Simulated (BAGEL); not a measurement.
# B3LYP/6-31G(d) (density fitting with qzvpp-jkfit, spherical functions) run of CH2BCl2F (SMILES FB(Cl)CCl)

Aim: the energy change on altering one bond length of CH2BCl2F at B3LYP/6-31G* (density fitting with qzvpp-jkfit, spherical functions), from 2 runs. 

The results are computed with BAGEL 1.2.2.

### Step 1. The system as given

CH2BCl2F: 7 atoms, total charge 0, spin state singlet. As SMILES, `FB(Cl)CCl`. The coordinates come from a PBE0-D4/def2-TZVP relaxation. This is one conformer, not always the lowest.

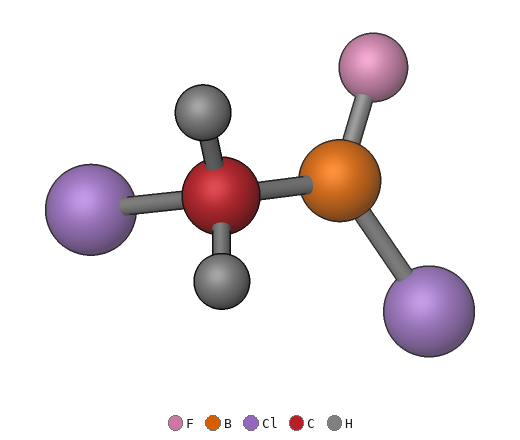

Viewed from a chosen angle; fluorine pink, boron orange, chlorine purple, carbon red, hydrogen grey.

### Step 2. The energy at B3LYP/6-31G(d) (density fitting with qzvpp-jkfit, spherical functions)

input.json

```json
{ "bagel" : [

{
  "title" : "molecule",
  "basis" : "6-31gs.json",
  "df_basis" : "qzvpp-jkfit",
  "angstrom" : true,
  "geometry" : [
    { "atom" : "F", "xyz" : [    1.449400,   -0.768200,    1.018700 ] },
    { "atom" : "B", "xyz" : [    0.354900,   -0.746900,    0.290100 ] },
    { "atom" : "Cl", "xyz" : [   -0.248500,   -2.263700,   -0.333500 ] },
    { "atom" : "C", "xyz" : [   -0.356700,    0.616100,   -0.021200 ] },
    { "atom" : "Cl", "xyz" : [    0.484700,    1.203800,   -1.493400 ] },
    { "atom" : "H", "xyz" : [   -0.209600,    1.364300,    0.756900 ] },
    { "atom" : "H", "xyz" : [   -1.413000,    0.526600,   -0.263300 ] }
  ]
},
{ "title" : "ks", "xc_func" : "b3lyp" },
{ "title" : "print", "file" : "orbitals.molden", "orbitals" : true }

]}
```

The basis set 6-31G* is read from a file made from the Basis Set Exchange's data (not shown).

Run with:

```
$ BAGEL_NUM_THREADS=1 BAGEL input.json > input.out
```

Log:

```text
* using 1 threads per process

  ===============================================================
  ===============================================================

  *** Geometry ***

  { "atom" : "F", "xyz" : [      2.738969,     -1.451688,      1.925064 ] },
  { "atom" : "B", "xyz" : [      0.670664,     -1.411436,      0.548210 ] },
  { "atom" : "Cl", "xyz" : [     -0.469597,     -4.277773,     -0.630224 ] },
  { "atom" : "C", "xyz" : [     -0.674065,      1.164260,     -0.040062 ] },
  { "atom" : "Cl", "xyz" : [      0.915950,      2.274852,     -2.822117 ] },
  { "atom" : "H", "xyz" : [     -0.396087,      2.578153,      1.430334 ] },
  { "atom" : "H", "xyz" : [     -2.670183,      0.995130,     -0.497565 ] },

  Number of auxiliary basis functions:      519

  Since a DF basis is specified, we compute 2- and 3-index integrals:
    o Being stored without compression. Storage requirement is 0.028 GB

  Number of basis functions:       82
  Number of electrons      :       56

    * METHOD: MOLECULE                             0.31

  *** Kohn-Sham DFT ***

    * Removing 13796 points whose weight is below 1.00e-10
    * Grid points: 90546

  === Nuclear Repulsion ===
   251.6994981138

       - DIIS with orbital gradients will be used.

  === KS iteration (b3lyp / 6-31gs.json) ===
      0      -1060.17221884          0.12190708           0.37
      1      -1020.48697643          0.15654507           0.36
      2      -1005.65660597          0.18171324           0.36
      3      -1070.32600235          0.11299486           0.36
      4      -1075.96927988          0.08637198           0.36
      5      -1083.84921124          0.03221815           0.36
      6      -1084.37138930          0.01618429           0.35
      7      -1084.46564179          0.00707551           0.36
      8      -1084.48932188          0.00220839           0.36
      9      -1084.49173282          0.00033889           0.37
     10      -1084.49179144          0.00006548           0.36
     11      -1084.49179288          0.00003374           0.36
     12      -1084.49179357          0.00000619           0.36
     13      -1084.49179359          0.00000191           0.36
     14      -1084.49179359          0.00000081           0.35
     15      -1084.49179359          0.00000035           0.36
     16      -1084.49179359          0.00000013           0.36
     17      -1084.49179359          0.00000002           0.36
     18      -1084.49179359          0.00000001           0.36
     19      -1084.49179359          0.00000000           0.37
    * SCF iteration converged.

    * Permanent dipole moment:
           (    0.477975,    -0.255471,    -0.502420) a.u.

    * METHOD: KS                                   7.71

    * METHOD: PRINT                                0.01

  ===============================================================
```

Run time: 8.4 s. Hardware: 1 thread of INTEL XEON PLATINUM 8581C at 2.10GHz (Emerald Rapids), shared host; peak memory 0.4 GiB.

### Step 3. The distorted shape

calc.json

```json
{ "bagel" : [

{
  "title" : "molecule",
  "basis" : "6-31gs.json",
  "df_basis" : "qzvpp-jkfit",
  "angstrom" : "true",
  "geometry" : [
    { "atom" : "F", "xyz" : [       1.766298,      -0.741349,       1.091332 ] },
    { "atom" : "B", "xyz" : [       0.671798,      -0.720049,       0.362732 ] },
    { "atom" : "Cl", "xyz" : [       0.068398,      -2.236849,      -0.260868 ] },
    { "atom" : "C", "xyz" : [      -0.039802,       0.642951,       0.051432 ] },
    { "atom" : "Cl", "xyz" : [       0.801598,       1.230651,      -1.420768 ] },
    { "atom" : "H", "xyz" : [       0.107298,       1.391151,       0.829532 ] },
    { "atom" : "H", "xyz" : [      -1.413000,       0.526600,      -0.263300 ] }
  ]
},

{
  "title" : "ks",
  "xc_func" : "b3lyp"
},

{
  "title" : "print",
  "file" : "orbitals.molden",
  "orbitals" : "true"
}

]}
```

The basis set 6-31G* is read from a file made from the Basis Set Exchange's data (not shown).

Run with:

```
$ BAGEL_NUM_THREADS=1 BAGEL calc.json > calc.out
```

Log:

```text
* using 1 threads per process

  ===============================================================
  ===============================================================

  *** Geometry ***

  { "atom" : "F", "xyz" : [      3.337819,     -1.400947,      2.062319 ] },
  { "atom" : "B", "xyz" : [      1.269514,     -1.360695,      0.685464 ] },
  { "atom" : "Cl", "xyz" : [      0.129253,     -4.227032,     -0.492969 ] },
  { "atom" : "C", "xyz" : [     -0.075215,      1.215001,      0.097192 ] },
  { "atom" : "Cl", "xyz" : [      1.514801,      2.325593,     -2.684862 ] },
  { "atom" : "H", "xyz" : [      0.202764,      2.628894,      1.567588 ] },
  { "atom" : "H", "xyz" : [     -2.670183,      0.995130,     -0.497565 ] },

  Number of auxiliary basis functions:      519

  Since a DF basis is specified, we compute 2- and 3-index integrals:
    o Being stored without compression. Storage requirement is 0.028 GB

  Number of basis functions:       82
  Number of electrons      :       56

    * METHOD: MOLECULE                             0.30

  *** Kohn-Sham DFT ***

    * Removing 13471 points whose weight is below 1.00e-10
    * Grid points: 90871

  === Nuclear Repulsion ===
   250.3030408105

       - DIIS with orbital gradients will be used.

  === KS iteration (b3lyp / 6-31gs.json) ===
      0      -1060.34505154          0.12085291           0.37
      1      -1021.21959291          0.15104765           0.36
      2      -1006.21703571          0.18183785           0.36
      3      -1073.39179015          0.09722793           0.36
      4      -1079.57871900          0.07726567           0.36
      5      -1083.97172026          0.02738329           0.36
      6      -1084.37753582          0.01305000           0.35
      7      -1084.43709740          0.00601385           0.36
      8      -1084.45422099          0.00119604           0.36
      9      -1084.45483372          0.00041441           0.36
     10      -1084.45491362          0.00009489           0.35
     11      -1084.45491781          0.00001788           0.36
     12      -1084.45491797          0.00000618           0.36
     13      -1084.45491799          0.00000188           0.36
     14      -1084.45491799          0.00000057           0.36
     15      -1084.45491799          0.00000030           0.36
     16      -1084.45491799          0.00000006           0.37
     17      -1084.45491799          0.00000003           0.37
     18      -1084.45491799          0.00000001           0.36
     19      -1084.45491799          0.00000000           0.37
    * SCF iteration converged.

    * Permanent dipole moment:
           (    0.397744,    -0.272476,    -0.481098) a.u.

    * METHOD: KS                                   7.74

    * METHOD: PRINT                                0.01

  ===============================================================
```

Run time: 8.4 s. Hardware: 1 thread of INTEL XEON PLATINUM 8581C at 2.10GHz (Emerald Rapids), shared host; peak memory 0.4 GiB.

### Step 4. Results

Level: B3LYP/6-31G* (density fitting with qzvpp-jkfit, spherical functions).

| quantity | value |
| --- | --- |
| first shape: total energy | -1084.49179 Eh |
| first shape: dipole moment | 1.88 D |
| first shape: HOMO energy | -8.27 eV |
| first shape: LUMO energy | -1.30 eV |
| first shape: HOMO–LUMO gap | 6.97 eV |
| distorted shape: total energy | -1084.45492 Eh |
| distorted shape: dipole moment | 1.73 D |
| distorted shape: HOMO energy | -8.29 eV |
| distorted shape: LUMO energy | -1.33 eV |
| distorted shape: HOMO–LUMO gap | 6.96 eV |
| energy change with the C4–H7 bond stretched from 1.087 to 1.414 Å | 1.003 eV |

With the C4–H7 bond stretched from 1.087 to 1.414 Å the energy rises by 1.00 eV (97 kJ/mol). The first shape isn't relaxed at this level, so the change isn't measured from a minimum.
